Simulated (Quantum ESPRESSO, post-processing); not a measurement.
# Si/GaAs(110) interfaces, stepped through the in-plane cubic lattice constant, part 5 of 11

Aim: how the results for Si/GaAs(110) interfaces change with the in-plane cubic lattice constant.

Quantum ESPRESSO 7.5; plane-wave DFT, LDA, GBRV ultrasoft pseudopotentials.

So far. Step 5 (Variable-cell relaxation, 5.332 Å):  The last row is no step: it is a fresh SCF in the final cell with a new plane-wave basis, -0 meV from the row before.

## 8. Ground state, 5.332 Å

The self-consistent run of this member.

System of this step: Si/GaAs(110) superlattice, 6 + 6 layers, a = 5.332 Å in the plane. The cell holds 24 atoms: 12 Si, 6 Ga and 6 As. Its edges and angles: a = 5.332 Å, b = 3.770 Å, c = 23.995 Å, α = 90.0°, β = 90.0°, γ = 90.0°. The structure's axis is c.

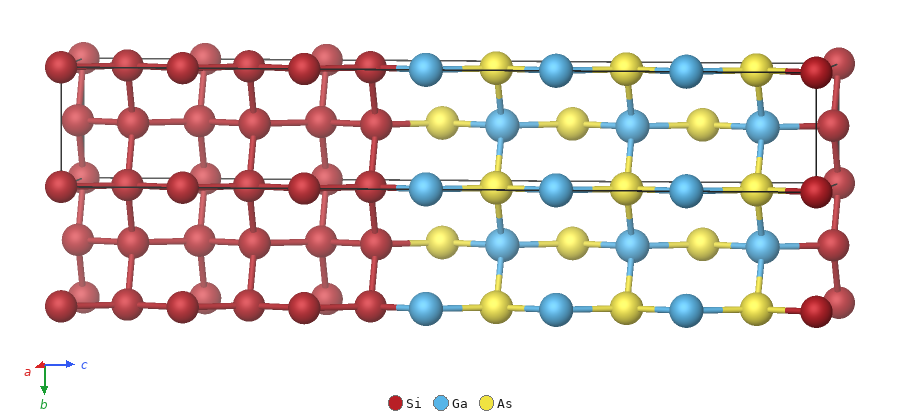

The cell of this step (silicon red, gallium blue, arsenic yellow). 1×2×1 cells are drawn. Some periodic images of atoms are drawn too.

The input, m0.scf.in:

```
&control
  prefix = 'm0.scf'
  outdir = './out'
  pseudo_dir = './pseudo'
  calculation = 'scf'
  tprnfor = .true.
/
&system
  ibrav = 0
  nat = 24
  ntyp = 3
  ecutwfc = 40
  ecutrho = 200
  occupations = 'smearing'
  smearing = 'fd'
  degauss = 0.002
/
&electrons
  conv_thr = 1e-08
  mixing_beta = 0.4
  electron_maxstep = 160
  mixing_mode = 'TF'
  mixing_ndim = 12
/
ATOMIC_SPECIES
  Si  28.0850  si_lda_v1.uspp.F.UPF
  Ga  69.7230  ga_lda_v1.4.uspp.F.UPF
  As  74.9216  as_lda_v1.uspp.F.UPF
CELL_PARAMETERS angstrom
  5.33200000000000 0.00000000000000 0.00000000000000
  0.00000000000000 3.77029335700000 0.00000000000000
  0.00000000000000 0.00000000000000 23.99477684400000
ATOMIC_POSITIONS crystal
  Si  -0.001741014700 0.000000000000 0.000000000000
  Si  0.251741016400 0.500000000000 0.000000000000
  Si  0.498258981300 0.500000000000 0.080466150636
  Si  0.751741017000 0.000000000000 0.080466150636
  Si  -0.001741014700 0.000000000000 0.160932301271
  Si  0.251741016400 0.500000000000 0.160932301271
  Si  0.498258981300 0.500000000000 0.241398451907
  Si  0.751741017000 0.000000000000 0.241398451907
  Si  -0.001741014700 0.000000000000 0.321864602543
  Si  0.251741016400 0.500000000000 0.321864602543
  Si  0.498258981300 0.500000000000 0.402330753179
  Si  0.751741017000 0.000000000000 0.402330753179
  Ga  -0.009440004800 0.000000000000 0.482796903814
  As  0.259439928600 0.500000000000 0.482796903814
  Ga  0.490560253100 0.500000000000 0.568997419845
  As  0.759439823100 0.000000000000 0.568997419845
  Ga  -0.009440004800 0.000000000000 0.655197935876
  As  0.259439928600 0.500000000000 0.655197935876
  Ga  0.490560253100 0.500000000000 0.741398451907
  As  0.759439823100 0.000000000000 0.741398451907
  Ga  -0.009440004800 0.000000000000 0.827598967938
  As  0.259439928600 0.500000000000 0.827598967938
  Ga  0.490560253100 0.500000000000 0.913799483969
  As  0.759439823100 0.000000000000 0.913799483969
K_POINTS automatic
  4 6 1 0 0 0
```

Command:

```sh
$ OMP_NUM_THREADS=1 mpirun -n 4 pw.x -nk 2 -in m0.scf.in > m0.scf.out
```

The log of the run:

```text
[banner, memory and clock lines left out]
Program PWSCF v.7.5 starts

          URL

     Message from routine setup:
     using ibrav=0 with symmetry is DISCOURAGED, use correct ibrav instead

     bravais-lattice index     =            0
     lattice parameter (alat)  =      10.0760  a.u.
     unit-cell volume          =    3255.2069 (a.u.)^3
     number of atoms/cell      =           24
     number of atomic types    =            3
     number of electrons       =       192.00
     number of Kohn-Sham states=          115
     kinetic-energy cutoff     =      40.0000  Ry
     charge density cutoff     =     200.0000  Ry
     scf convergence threshold =      1.0E-08
     mixing beta               =       0.4000
     number of iterations used =           12  TF        mixing
     Exchange-correlation= SLA  PZ   NOGX NOGC
                           (   1   1   0   0   0   0   0)

     celldm(1)=  10.076020  celldm(2)=   0.000000  celldm(3)=   0.000000
     celldm(4)=   0.000000  celldm(5)=   0.000000  celldm(6)=   0.000000

     crystal axes: (cart. coord. in units of alat)
               a(1) = (   1.000000   0.000000   0.000000 )
               a(2) = (   0.000000   0.707107   0.000000 )
               a(3) = (   0.000000   0.000000   4.500146 )

     reciprocal axes: (cart. coord. in units 2 pi/alat)
               b(1) = (  1.000000  0.000000  0.000000 )
               b(2) = (  0.000000  1.414214  0.000000 )
               b(3) = (  0.000000  0.000000  0.222215 )

     PseudoPot. # 1 for Si read from file:
     ./pseudo/si_lda_v1.uspp.F.UPF
     Pseudo is Ultrasoft + core correction, Zval =  4.0
     Generated by new atomic code, or converted to UPF format
     Using radial grid of  899 points,  6 beta functions with:
                l(1) =   0
                l(2) =   0
                l(3) =   1
                l(4) =   1
                l(5) =   2
                l(6) =   2
     Q(r) pseudized with  8 coefficients,  rinner =    0.900   0.900   0.900
                                                       0.900   0.900

     PseudoPot. # 2 for Ga read from file:
     ./pseudo/ga_lda_v1.4.uspp.F.UPF
     Pseudo is Ultrasoft + core correction, Zval = 19.0
     Generated by new atomic code, or converted to UPF format
     Using radial grid of  871 points,  6 beta functions with:
                l(1) =   0
                l(2) =   0
                l(3) =   1
                l(4) =   1
                l(5) =   2
                l(6) =   2
     Q(r) pseudized with  8 coefficients,  rinner =    1.250   1.250   1.250
                                                       1.250   1.250

     PseudoPot. # 3 for As read from file:
     ./pseudo/as_lda_v1.uspp.F.UPF
     Pseudo is Ultrasoft + core correction, Zval =  5.0
     Generated by new atomic code, or converted to UPF format
     Using radial grid of  875 points,  6 beta functions with:
                l(1) =   0
                l(2) =   0
                l(3) =   1
                l(4) =   1
                l(5) =   2
                l(6) =   2
     Q(r) pseudized with  8 coefficients,  rinner =    1.300   1.300   1.300
                                                       1.300   1.300

     atomic species   valence    mass     pseudopotential
     Si                4.00    28.08500     Si( 1.00)
     Ga               19.00    69.72300     Ga( 1.00)
     As                5.00    74.92160     As( 1.00)

      2 Sym. Ops. (no inversion) found

   Cartesian axes

     site n.     atom                  positions (alat units)
         1        Si     tau(   1) = (  -0.0017410   0.0000000   0.0000000  )
         2        Si     tau(   2) = (   0.2517410   0.3535534   0.0000000  )
         3        Si     tau(   3) = (   0.4982590   0.3535534   0.3621094  )
         4        Si     tau(   4) = (   0.7517410   0.0000000   0.3621094  )
         5        Si     tau(   5) = (  -0.0017410   0.0000000   0.7242188  )
         6        Si     tau(   6) = (   0.2517410   0.3535534   0.7242188  )
         7        Si     tau(   7) = (   0.4982590   0.3535534   1.0863282  )
         8        Si     tau(   8) = (   0.7517410   0.0000000   1.0863282  )
         9        Si     tau(   9) = (  -0.0017410   0.0000000   1.4484376  )
        10        Si     tau(  10) = (   0.2517410   0.3535534   1.4484376  )
        11        Si     tau(  11) = (   0.4982590   0.3535534   1.8105470  )
        12        Si     tau(  12) = (   0.7517410   0.0000000   1.8105470  )
        13        Ga     tau(  13) = (  -0.0094400   0.0000000   2.1726564  )
        14        As     tau(  14) = (   0.2594399   0.3535534   2.1726564  )
        15        Ga     tau(  15) = (   0.4905603   0.3535534   2.5605713  )
        16        As     tau(  16) = (   0.7594398   0.0000000   2.5605713  )
        17        Ga     tau(  17) = (  -0.0094400   0.0000000   2.9484862  )
        18        As     tau(  18) = (   0.2594399   0.3535534   2.9484862  )
        19        Ga     tau(  19) = (   0.4905603   0.3535534   3.3364011  )
        20        As     tau(  20) = (   0.7594398   0.0000000   3.3364011  )
        21        Ga     tau(  21) = (  -0.0094400   0.0000000   3.7243159  )
        22        As     tau(  22) = (   0.2594399   0.3535534   3.7243159  )
        23        Ga     tau(  23) = (   0.4905603   0.3535534   4.1122308  )
        24        As     tau(  24) = (   0.7594398   0.0000000   4.1122308  )

     number of k points=    12  Fermi-Dirac smearing, width (Ry)=  0.0020
                       cart. coord. in units 2pi/alat
        k(    1) = (   0.0000000   0.0000000   0.0000000), wk =   0.0833333
        k(    2) = (   0.0000000   0.2357023   0.0000000), wk =   0.1666667
        k(    3) = (   0.0000000   0.4714045   0.0000000), wk =   0.1666667
        k(    4) = (   0.0000000  -0.7071068   0.0000000), wk =   0.0833333
        k(    5) = (   0.2500000   0.0000000   0.0000000), wk =   0.1666667
        k(    6) = (   0.2500000   0.2357023   0.0000000), wk =   0.3333333
        k(    7) = (   0.2500000   0.4714045   0.0000000), wk =   0.3333333
        k(    8) = (   0.2500000  -0.7071068   0.0000000), wk =   0.1666667
        k(    9) = (  -0.5000000   0.0000000   0.0000000), wk =   0.0833333
        k(   10) = (  -0.5000000   0.2357023   0.0000000), wk =   0.1666667
        k(   11) = (  -0.5000000   0.4714045   0.0000000), wk =   0.1666667
        k(   12) = (  -0.5000000  -0.7071068   0.0000000), wk =   0.0833333

     Dense  grid:   155385 G-vectors     FFT dimensions: (  45,  36, 216)

     Smooth grid:   111307 G-vectors     FFT dimensions: (  45,  30, 192)

[...]
-7.6798  -7.6759  -7.6680  -7.6555  -7.6530  -7.6394  -7.6382  -7.6249
    -7.6145  -7.6077  -7.5598  -7.5426  -7.5403  -7.5031  -7.4792  -7.4627
    -4.2340  -4.0265  -3.8368  -3.8036  -3.4782  -3.4700  -2.4605  -2.4439
    -1.9362  -1.8848  -1.1631  -1.0857  -0.3725  -0.3210   0.3362   0.3522
     0.4057   0.4063   0.6459   0.6769   0.7558   0.7618   0.8822   0.9313
     3.1836   3.2478   3.2794   3.3120   3.7396   3.7530   3.7913   3.7950
     3.9932   4.0056   4.0346   4.0367   4.6370   4.6420   4.6555   4.6608
     4.7859   4.7957   5.1750   5.1829   5.2508   5.2632   5.7181   5.7701
     8.6078   8.6577   8.7499   8.7592   8.8577   8.8880   9.3118   9.3253
     9.4710   9.4735   9.6017   9.6343   9.7282   9.7694  10.7975  10.8094
    10.8366  10.8477  11.0416

          k =-0.5000 0.0000 0.0000 ( 13884 PWs)   bands (ev):

   -86.8717 -86.8612 -86.8596 -86.8486 -86.8381 -86.8364 -86.8320 -86.8310
   -86.8229 -86.8225 -86.8216 -86.8210 -86.7262 -86.7261 -86.6986 -86.6564
   -86.6537 -86.6245  -7.8634  -7.8486  -7.8463  -7.8353  -7.7895  -7.7634
    -7.7623  -7.7395  -7.7300  -7.7275  -7.7252  -7.7240  -7.7040  -7.6891
    -7.6818  -7.6785  -7.6644  -7.6622  -7.6548  -7.6386  -7.6368  -7.6259
    -7.6199  -7.6173  -7.5550  -7.5483  -7.5398  -7.5265  -7.4780  -7.4588
    -5.1846  -5.0265  -4.8521  -4.8102  -4.4964  -4.4854  -3.6591  -3.6434
    -3.2477  -3.1992  -2.7902  -2.7361  -0.0424  -0.0118   0.6939   0.7133
     0.7483   0.7637   2.2360   2.2551   2.3506   2.3728   3.5061   3.5315
     4.7202   4.7403   5.1875   5.1993   5.2985   5.3220   5.3842   5.4518
     5.5834   5.6326   5.7598   5.7658   5.8137   5.8307   5.8379   5.8442
     5.9453   5.9588   6.0751   6.1057   6.2238   6.2383   6.2661   6.3243
     8.2786   8.3471   8.8492   8.8759   9.1038   9.1800   9.3835   9.3954
     9.4808   9.4938   9.7154   9.7396  10.3455  10.4157  10.5582  10.6385
    10.6695  10.6871  10.8691

          k =-0.5000 0.2357 0.0000 ( 13882 PWs)   bands (ev):

   -86.8717 -86.8612 -86.8596 -86.8487 -86.8380 -86.8364 -86.8320 -86.8310
   -86.8229 -86.8224 -86.8216 -86.8209 -86.7262 -86.7261 -86.6986 -86.6564
   -86.6537 -86.6245  -7.8682  -7.8563  -7.8530  -7.8418  -7.8023  -7.7713
    -7.7543  -7.7354  -7.7298  -7.7257  -7.7227  -7.7195  -7.6988  -7.6859
    -7.6839  -7.6770  -7.6614  -7.6590  -7.6582  -7.6431  -7.6412  -7.6246
    -7.6210  -7.6162  -7.5539  -7.5521  -7.5447  -7.5193  -7.4753  -7.4638
    -4.9768  -4.8116  -4.6380  -4.5979  -4.2867  -4.2763  -3.4269  -3.4111
    -3.0084  -2.9598  -2.5410  -2.4855   0.0962   0.1298   0.8059   0.8266
     0.8640   0.8816   2.1020   2.1223   2.2436   2.2642   2.7529   2.7687
     3.9154   3.9461   4.0402   4.0446   4.1973   4.2218   4.2806   4.3067
     4.6237   4.6314   4.9714   4.9894   5.2185   5.2239   5.6836   5.7089
     5.8554   5.8864   5.9812   5.9946   6.0574   6.0609   6.2504   6.3608
     8.9397   9.0343   9.6300   9.7067   9.8841   9.8978  10.1090  10.1235
    10.1670  10.1722  10.2880  10.3158  10.7747  10.7989  10.8243  10.8576
    10.9557  10.9934  11.5619

          k =-0.5000 0.4714 0.0000 ( 13930 PWs)   bands (ev):

   -86.8717 -86.8612 -86.8598 -86.8487 -86.8380 -86.8366 -86.8320 -86.8311
   -86.8229 -86.8226 -86.8215 -86.8211 -86.7263 -86.7262 -86.6986 -86.6565
   -86.6538 -86.6245  -7.8864  -7.8772  -7.8720  -7.8635  -7.8175  -7.7799
    -7.7458  -7.7303  -7.7220  -7.7187  -7.7173  -7.7148  -7.6948  -7.6921
    -7.6830  -7.6698  -7.6670  -7.6501  -7.6490  -7.6487  -7.6476  -7.6253
    -7.6187  -7.6133  -7.5546  -7.5485  -7.5444  -7.5084  -7.4739  -7.4673
    -4.4731  -4.2839  -4.1058  -4.0715  -3.7636  -3.7551  -2.7989  -2.7830
    -2.3475  -2.2992  -1.8252  -1.7639   0.2150   0.2666   0.7129   0.7265
     0.7833   0.8042   0.9886   1.0098   1.1046   1.1207   1.1455   1.1901
     2.8504   2.9029   2.9567   2.9680   3.1342   3.1642   3.8170   3.8231
     3.8681   3.8712   4.4580   4.4768   5.1281   5.1380   5.1488   5.1647
     5.3465   5.3616   5.5646   5.5704   5.9208   5.9296   6.0707   6.1245
     8.6561   8.7383   9.4982   9.5291   9.6696   9.6898   9.9627   9.9922
    10.0742  10.1001  10.7344  10.7577  10.9182  10.9565  11.1689  11.1921
    11.2257  11.2573  11.4622

          k =-0.5000-0.7071 0.0000 ( 13952 PWs)   bands (ev):

   -86.8717 -86.8612 -86.8598 -86.8487 -86.8381 -86.8366 -86.8320 -86.8311
   -86.8229 -86.8226 -86.8216 -86.8211 -86.7263 -86.7263 -86.6987 -86.6565
   -86.6538 -86.6245  -7.8983  -7.8883  -7.8828  -7.8762  -7.8240  -7.7833
    -7.7433  -7.7288  -7.7189  -7.7169  -7.7137  -7.7126  -7.6989  -7.6948
    -7.6761  -7.6740  -7.6635  -7.6526  -7.6514  -7.6420  -7.6407  -7.6297
    -7.6145  -7.6082  -7.5592  -7.5429  -7.5395  -7.5037  -7.4786  -7.4620
    -4.1463  -3.9343  -3.7453  -3.7160  -3.4084  -3.4016  -2.2835  -2.2676
    -1.7642  -1.7180  -1.0170  -0.9540  -0.2829  -0.2464   0.1175   0.1563
     0.1930   0.2016   0.2719   0.2758   0.2878   0.2960   0.3916   0.4702
     2.9011   2.9739   3.0416   3.0713   3.2515   3.2734   3.3886   3.4040
     4.1016   4.1554   4.2694   4.2798   4.3760   4.3838   4.4860   4.5486
     5.3839   5.4372   5.5332   5.5343   5.7742   5.8302   6.1010   6.1094
     8.0407   8.0848   9.5589   9.5938   9.6550   9.6571  10.3130  10.3224
    10.4404  10.4740  10.8611  10.8632  10.9039  10.9166  10.9250  10.9344
    11.0571  11.0880  11.3623

     the Fermi energy is     7.5348 ev

!    total energy              =   -2844.41899041 Ry
     estimated scf accuracy    <          3.1E-09 Ry
     smearing contrib. (-TS)   =      -0.00023093 Ry
     internal energy E=F+TS    =   -2844.41875948 Ry

     The total energy is F=E-TS. E is the sum of the following terms:
     one-electron contribution =   -5099.46262122 Ry
     hartree contribution      =    2620.17052160 Ry
     xc contribution           =    -525.80316969 Ry
     ewald contribution        =     160.67650983 Ry

     convergence has been achieved in  20 iterations

     Forces acting on atoms (cartesian axes, Ry/au):

     atom    1 type  1   force =    -0.00012370    0.00000000   -0.00667639
     atom    2 type  1   force =    -0.00012127    0.00000000   -0.02064964
     atom    3 type  1   force =    -0.00276949    0.00000000    0.00225674
     atom    4 type  1   force =    -0.00706190    0.00000000   -0.00629042
     atom    5 type  1   force =     0.00189075    0.00000000   -0.00045610
     atom    6 type  1   force =    -0.00018353    0.00000000   -0.00012468
     atom    7 type  1   force =     0.00106327    0.00000000    0.00050641
     atom    8 type  1   force =    -0.00022173    0.00000000   -0.00033190
     atom    9 type  1   force =    -0.00300369    0.00000000   -0.00266274
     atom   10 type  1   force =    -0.00498747    0.00000000    0.00432285
     atom   11 type  1   force =     0.01437065    0.00000000   -0.02191981
     atom   12 type  1   force =    -0.01533116    0.00000000   -0.01034706
     atom   13 type  2   force =    -0.00134070    0.00000000    0.00407860
     atom   14 type  3   force =    -0.00127192    0.00000000    0.02005688
     atom   15 type  2   force =     0.00722119    0.00000000   -0.00006086
     atom   16 type  3   force =     0.00417306    0.00000000    0.00577260
     atom   17 type  2   force =     0.00130495    0.00000000   -0.00082523
     atom   18 type  3   force =    -0.00237612    0.00000000   -0.00127987
     atom   19 type  2   force =     0.00191442    0.00000000    0.00122423
     atom   20 type  3   force =    -0.00251876    0.00000000    0.00100266
     atom   21 type  2   force =     0.00749594    0.00000000    0.00128361
     atom   22 type  3   force =     0.00299162    0.00000000   -0.00475129
     atom   23 type  2   force =    -0.01491132    0.00000000    0.02418210
     atom   24 type  3   force =     0.01379691    0.00000000    0.01168929

     Total force =     0.058637     Total SCF correction =     0.000289

     XML data file, charge density, pseudopotentials, collected wavefunctions

                                        0.00s GPU  (     693 calls)
```

The job ended after 6.9 min (4 MPI ranks of Arm Neoverse V1, shared host; peak memory 1.4 GiB; 27 min of CPU time).

Numbers from this step:

```
free energy             : -38700.2919 eV
energy at zero smearing : -38700.2903 eV
Fermi energy            : 7.535 eV
```

## 9. Potential by pp.x, 5.332 Å

The input, m0.pot.in:

```
&inputpp
  prefix = 'm0.scf'
  outdir = './out'
  filplot = 'm0.pot.dat'
  plot_num = 11
/
```

Command:

```sh
$ OMP_NUM_THREADS=1 mpirun -n 4 pp.x -in m0.pot.in > m0.pot.out
```

The log of the run:

```text
[banner, memory and clock lines left out]
Program POST-PROC v.7.5 starts

          URL

     ./out/m0.scf.save/

     IMPORTANT: XC functional enforced from input :
     Exchange-correlation= PZ
                           (   1   1   0   0   0   0   0)
     Any further DFT definition will be discarded
     Please, verify this is what you really want

     Calling punch_plot, plot_num =  11
     Writing data to file  m0.pot.dat
     Message from routine chdens:
     namelist plot not found or invalid, exiting
```

The job ended after 1.5 s (4 MPI ranks; peak memory 0.16 GiB).

The potential energy, planar mean oscillates, so the rows of the table below give means over windows of 1 Å about each position, cut where the curve ends. Its first 14 maxima inside the range that stand out by 2 % of the span (Å: eV): 1.0: -0.877, 2.9: -0.871, 4.8: -0.922, 6.8: -0.882, 8.7: -0.883, 10.7: -1.000, 11.6: 9.34, 12.7: -0.173, 13.7: 9.41, 14.7: -0.110, 15.8: 9.26, 16.8: -0.114, 17.8: 9.42, 18.8: -0.129. Its first 14 minima: 1.9: -10.0, 3.9: -10.0, 5.8: -10.1, 7.8: -9.99, 9.7: -10.1, 10.9: -2.32, 12.2: -2.24, 13.0: -2.20, 14.3: -2.11, 15.1: -2.14, 16.3: -2.13, 17.1: -2.08, 18.4: -2.17, 19.2: -2.18.

Electrostatic potential energy of an electron; zero at the Fermi level. Potential energy, planar mean against z; means over each step:

| z (Å) | potential energy, planar mean (eV) |
| --- | --- |
| 0 | -8.09 |
| 1 | -2.56 |
| 2 | -8.04 |
| 3 | -2.73 |
| 4 | -7.85 |
| 5 | -3.01 |
| 6 | -7.51 |
| 7 | -3.40 |
| 8 | -7.07 |
| 9 | -3.89 |
| 10 | -6.60 |
| 11 | 0.920 |
| 12 | 2.78 |
| 13 | 0.640 |
| 14 | 3.41 |
| 15 | 0.145 |
| 16 | 3.98 |
| 17 | -0.315 |
| 18 | 4.48 |
| 19 | -0.666 |
| 20 | 4.85 |
| 21 | -0.933 |
| 22 | 5.18 |
| 23 | -1.39 |

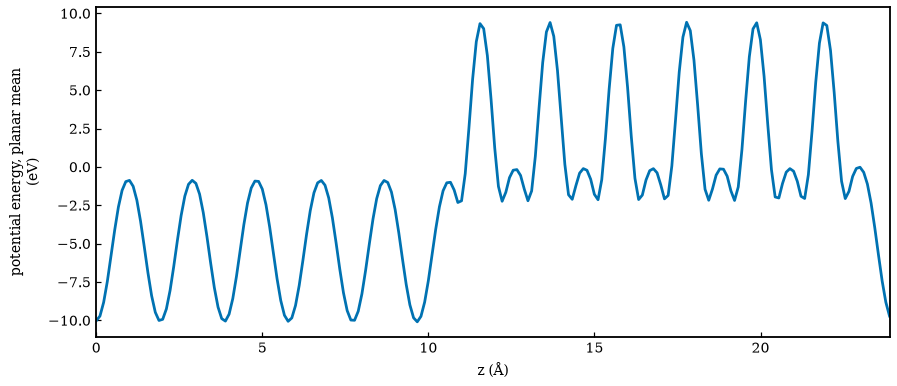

Potential energy, planar mean, plotted against z.

## 10. The line-up

Bulk edges are hung on the mean potential of each side.

Numbers from this step:

- mean potential in the stack, first crystal: 2.182 eV
- valence top over the bulk's mean potential, first crystal: 5.135 eV
- conduction bottom over the bulk's mean potential, first crystal: 5.347 eV
- slope of the running mean in the stack, first crystal: -0.001722 eV/Å
- period along the stack, first crystal: 3.862 Å
- mean potential in the stack, second crystal: 9.497 eV
- valence top over the bulk's mean potential, second crystal: -1.956 eV
- conduction bottom over the bulk's mean potential, second crystal: -1.863 eV
- slope of the running mean in the stack, second crystal: 0.002405 eV/Å
- period along the stack, second crystal: 4.137 Å

(Part 5 of 11 ends here.)

[Logs are printed without paths, hosts, clocks, repeated set-up lines and the standing remarks that a program may print on its own settings, such as how far it seeks lower states.]

[Hosts, paths, dates, database ids (printed as entryN), source tags and the programs' standing remarks are cut or masked in the printed files.]

[Maps of the electrostatic potential energy from the unnamed code leave out the sawtooth potential of an applied field or a dipole correction, so their vacuum need not be flat; planar profiles and work functions include it.]
